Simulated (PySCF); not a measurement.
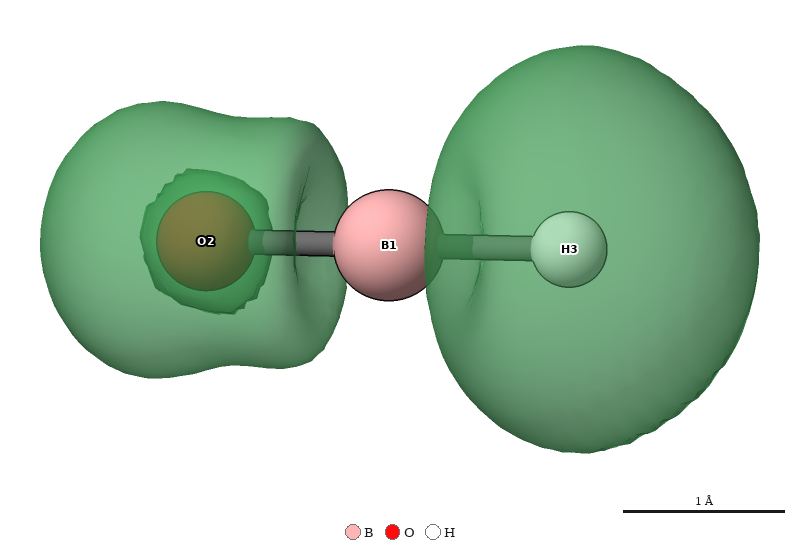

Figure. BHO (HBO). Isosurface of the electron localisation function at 0.75 (green), seen from one side. Only the valence region is drawn (cores and ρ < 0.01 e/Å³ removed).

Geometry: PBE0-D3(BJ)/def2-SVP.

Level of theory: PySCF, CAM-B3LYP/def2-SVPD, SCF density, gas phase.

```xyz
3

B     0.0022    0.0612   -0.0252
O     1.1855   -0.1340   -0.0323
H    -1.1665    0.2542   -0.0183
```

Describe the localisation domains.

The surface consists of one region around a hydrogen nucleus and one region wrapped around O (its lone pairs, merged into a ring or cap).

Values along some short contacts:
B–O (1.20 Å): the ELF peaks at about 0.85 between the atoms, as expected for a polar covalent bond. B–H (1.18 Å): the ELF climbs to about 1 towards the hydrogen, as it does in any bond to H (a covalent bond by its length).

Cost: the TDDFT CAM-B3LYP/def2-SVPD run behind this (3 atoms in its input) needed 3.8 s on one thread (processor not recorded).
